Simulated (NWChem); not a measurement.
# C2H5AlF: energy and gradient calculation

C2H5AlF, multiplicity 2, SMILES [CH2][Al]([CH3])[F], computed with HF/def2-SVP, UHF (NWChem 7.3.0).

The geometry comes from this level: PBE0-D4/def2-TZVP.

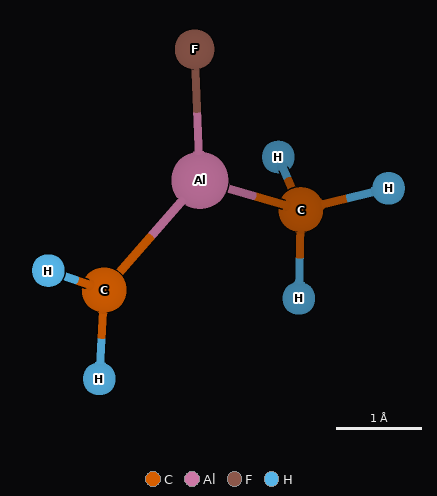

Figure 1. The structure as given in the input (ball-and-stick view, seen at a tilt). Sticks mark near contacts.

### Input file
```
start run
memory stack 880 mb heap 220 mb global 1100 mb
charge 0
geometry noautosym nocenter noautoz
C    -0.686400    1.587500   -0.820000
Al   -0.112800   -0.228700   -0.596500
C     0.607100   -1.002300    1.029300
F    -0.253200   -1.209400   -1.924700
H    -1.086800    1.989200   -1.748800
H    -0.649000    2.336800   -0.031000
H    -0.009300   -1.839800    1.370600
H     1.611200   -1.403400    0.860100
H     0.667900   -0.276300    1.843700
end
basis spherical bse
* library def2-SVP
end
scf
doublet
uhf
thresh 1e-08
maxiter 80
print low
end
task scf gradient
```

Hardware: 1 thread of Intel Xeon (Granite Rapids), 32 GiB of memory available, shared host.

Launched with:
```bash
nwchem run.nw > run.out
```

### The program's output
```
Northwest Computational Chemistry Package (NWChem) 7.3.0
             --------------------------------------------------------

           Job information
           ---------------

    nwchem branch   = 7.3.0
    use scalapack   = T
    input           = run.nw
    prefix          = run.
    data base       = ./run.db
    status          = startup
    nproc           =        1

           Memory information
           ------------------

    heap     =     28835836 doubles =      220.0 Mbytes
    stack    =    115343361 doubles =      880.0 Mbytes
    global   =    144179200 doubles =     1100.0 Mbytes (distinct from heap & stack)
    total    =    288358397 doubles =     2200.0 Mbytes
    verify   = yes
    hardfail = no

           Directory information
           ---------------------

  0 permanent = .
  0 scratch   = .

                                NWChem Input Module
                                -------------------

 Scaling coordinates for geometry "geometry" by  1.889725989
 (inverse scale =  0.529177249)

                             Geometry "geometry" -> ""
                             -------------------------

 Output coordinates in angstroms (scale by  1.889725989 to convert to a.u.)

  No.       Tag          Charge          X              Y              Z
 ---- ---------------- ---------- -------------- -------------- --------------
    1 C                    6.0000    -0.68640000     1.58750000    -0.82000000
    2 Al                  13.0000    -0.11280000    -0.22870000    -0.59650000
    3 C                    6.0000     0.60710000    -1.00230000     1.02930000
    4 F                    9.0000    -0.25320000    -1.20940000    -1.92470000
    5 H                    1.0000    -1.08680000     1.98920000    -1.74880000
    6 H                    1.0000    -0.64900000     2.33680000    -0.03100000
    7 H                    1.0000    -0.00930000    -1.83980000     1.37060000
    8 H                    1.0000     1.61120000    -1.40340000     0.86010000
    9 H                    1.0000     0.66790000    -0.27630000     1.84370000

      Atomic Mass
      -----------

      C                 12.000000
      Al                26.981540
      F                 18.998400
      H                  1.007825

 Effective nuclear repulsion energy (a.u.)     144.7222178063

            Nuclear Dipole moment (a.u.)
            ----------------------------
        X                 Y               Z
 ---------------- ---------------- ----------------
    -6.9674197199   -18.0279859311   -40.6789975206

            XYZ format geometry
            -------------------
     9
 geometry
 C                    -0.68640000     1.58750000    -0.82000000
 Al                   -0.11280000    -0.22870000    -0.59650000
 C                     0.60710000    -1.00230000     1.02930000
 F                    -0.25320000    -1.20940000    -1.92470000
 H                    -1.08680000     1.98920000    -1.74880000
 H                    -0.64900000     2.33680000    -0.03100000
 H                    -0.00930000    -1.83980000     1.37060000
 H                     1.61120000    -1.40340000     0.86010000
 H                     0.66790000    -0.27630000     1.84370000

 ==============================================================================
                                internuclear distances
 ------------------------------------------------------------------------------
       center one      |      center two      | atomic units |  angstroms
 ------------------------------------------------------------------------------
    2 Al               |   1 C                |     3.62392  |     1.91769
    3 C                |   2 Al               |     3.66428  |     1.93906
    4 F                |   2 Al               |     3.13125  |     1.65699
    5 H                |   1 C                |     2.05655  |     1.08828
    6 H                |   1 C                |     2.05743  |     1.08875
    7 H                |   3 C                |     2.06823  |     1.09446
    8 H                |   3 C                |     2.06813  |     1.09441
    9 H                |   3 C                |     2.06493  |     1.09271
 ------------------------------------------------------------------------------
                         number of included internuclear distances:          8
 ==============================================================================

 ==============================================================================
                                 internuclear angles
 ------------------------------------------------------------------------------
        center 1       |       center 2       |       center 3       |  degrees
 ------------------------------------------------------------------------------
    2 Al               |   1 C                |   5 H                |   123.99
    2 Al               |   1 C                |   6 H                |   123.85
    5 H                |   1 C                |   6 H                |   112.15
    1 C                |   2 Al               |   3 C                |   125.92
    1 C                |   2 Al               |   4 F                |   116.22
    3 C                |   2 Al               |   4 F                |   117.87
    2 Al               |   3 C                |   7 H                |   110.96
    2 Al               |   3 C                |   8 H                |   110.93
    2 Al               |   3 C                |   9 H                |   112.36
    7 H                |   3 C                |   8 H                |   106.53
    7 H                |   3 C                |   9 H                |   107.90
    8 H                |   3 C                |   9 H                |   107.92
 ------------------------------------------------------------------------------
                            number of included internuclear angles:         12
 ==============================================================================

 Summary of "ao basis" -> "" (spherical)
 ------------------------------------------------------------------------------
       Tag                 Description            Shells   Functions and Types
 ---------------- ------------------------------  ------  ---------------------
 *                          def2-SVP                  on all atoms

                      Basis "ao basis" -> "ao basis" (spherical)
                      -----
  [basis functions not shown]

 Summary of "ao basis" -> "ao basis" (spherical)
 ------------------------------------------------------------------------------
       Tag                 Description            Shells   Functions and Types
 ---------------- ------------------------------  ------  ---------------------
 C                          def2-SVP                 6       14   3s2p1d
 Al                         def2-SVP                 8       18   4s3p1d
 F                          def2-SVP                 6       14   3s2p1d
 H                          def2-SVP                 3        5   2s1p

                                 NWChem SCF Module
                                 -----------------

  ao basis        = "ao basis"
  functions       =    85
  atoms           =     9
  alpha electrons =    20
  beta  electrons =    19
  charge          =   0.00
  wavefunction    = UHF
  input vectors   = atomic
  output vectors  = ./run.movecs
  use symmetry    = F
  symmetry adapt  = F

 Forming initial guess at       0.0s

 Starting SCF solution at       0.1s

       Final UHF  results
       ------------------

         Total SCF energy =   -419.839701557138
      One electron energy =   -870.039231071496
      Two electron energy =    305.477311708025
 Nuclear repulsion energy =    144.722217806332

                       Sz =      0.5000
                 Sz(Sz+1) =      0.7500
                      S^2 =      0.7579

        Time for solution =      8.5s

                              NWChem Gradients Module
                              -----------------------

                         UHF ENERGY GRADIENTS

    atom               coordinates                        gradient
                 x          y          z           x          y          z
   1 C      -1.297108   2.999940  -1.549575    0.000950  -0.003342   0.000065
   2 Al     -0.213161  -0.432180  -1.127222    0.000585   0.000082   0.001921
   3 C       1.147253  -1.894072   1.945095   -0.001258   0.001522  -0.002654
   4 F      -0.478479  -2.285435  -3.637156    0.000105   0.001814   0.001946
   5 H      -2.053754   3.759043  -3.304753    0.000019  -0.000217  -0.000131
   6 H      -1.226432   4.415912  -0.058582    0.000178  -0.000325   0.000282
   7 H      -0.017574  -3.476718   2.590058   -0.000029   0.000108  -0.000448
   8 H       3.044727  -2.652041   1.625353   -0.000287   0.000058  -0.000397
   9 H       1.262148  -0.522131   3.484088   -0.000261   0.000300  -0.000585

 Task  times  cpu:       10.1s     wall:       10.1s
 Total times  cpu:       10.1s     wall:       10.1s
```

### Results in brief

| quantity | value |
| --- | --- |
| outcome | converged |
| total energy | −419.839702 hartree |
| basis functions | 85 |
| largest force | 0.179 eV/Å |
| ⟨S²⟩ | 0.758 |
| wall time | 11 s |
| peak memory | 0.097 GiB |
